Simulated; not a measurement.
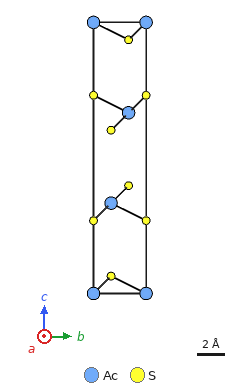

Starting structure of solid AcS2 (built on the CdCl2 type) (coarse preliminary run). A ball-and-stick model of the conventional cell (3 times the calculation's cell), seen along the a axis. Lengths and directions refer to the drawn axes.

Case: volume 40.720 Å^3/atom.

The calculation used DFT PBEsol, scalar-relativistic, plane waves, PAW.

Input
```yaml
crystal:
  lattice:
    - [2.2793712461, 1.3159956025, 6.7874182915]
    - [-2.2793712461, 1.3159956025, 6.7874182915]
    - [0.0, -2.6319912051, 6.7874182915]
  atoms:
    - { symbol: Ac, position: [0.0, 0.0, 0.0] }
    - { symbol: S, position: [0.2690103237, 0.2690103237, 0.2690103237] }
    - { symbol: S, position: [0.7309896763, 0.7309896763, 0.7309896763] }
basis:
  ecutwfc: 600
  ecutrho_ratio: 5
kpoints:
  mp_grid: { grid: [6, 6, 6] }
hamiltonian:
  xc: pbesol
scf:
  occupations: { method: gaussian, width: 0.05 }
output:
  forces: true
  stress: true
  eigenvalues: true
relax:
  f_tol: 0.01
  max_steps: 40
  cell: { stress_tol: 0.1, fix: [volume] }
```

> Predict the outcome.

Over 2 accepted moves (3 points after the start) the energy falls by 0.5 meV per atom. The largest force component goes from 0.015 to 0.0064 eV/Å. Pressure: −0.30 GPa at the start and −0.65 GPa at the end. The SCF was repeated once at an unchanged geometry on a basis and grid sized afresh for the cell, which shifted the energy by less than 0.05 meV per atom at most. No atom moves by more than 0.005 Å relative to the cell. The drawn cell changes at constant volume: a = b 4.559 → 4.589 Å (+0.7 %), c 20.362 → 20.092 Å (−1.3 %). Among the contacts that change: Ac1–S2 2.940 → 2.948 Å. The space group stays R-3m (No. 166). The run took roughly 60 core-seconds on a shared host.

The structure at the end:

```
CELL_PARAMETERS angstrom
2.29468 1.32483 6.69717
-2.29468 1.32483 6.69717
0.00000 -2.64967 6.69717
ATOMIC_POSITIONS crystal
Ac 0.00000 0.00000 0.00000
S 0.26900 0.26900 0.26900
S 0.73100 0.73100 0.73100
```

After the run, drawn alike:

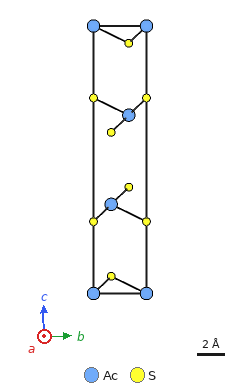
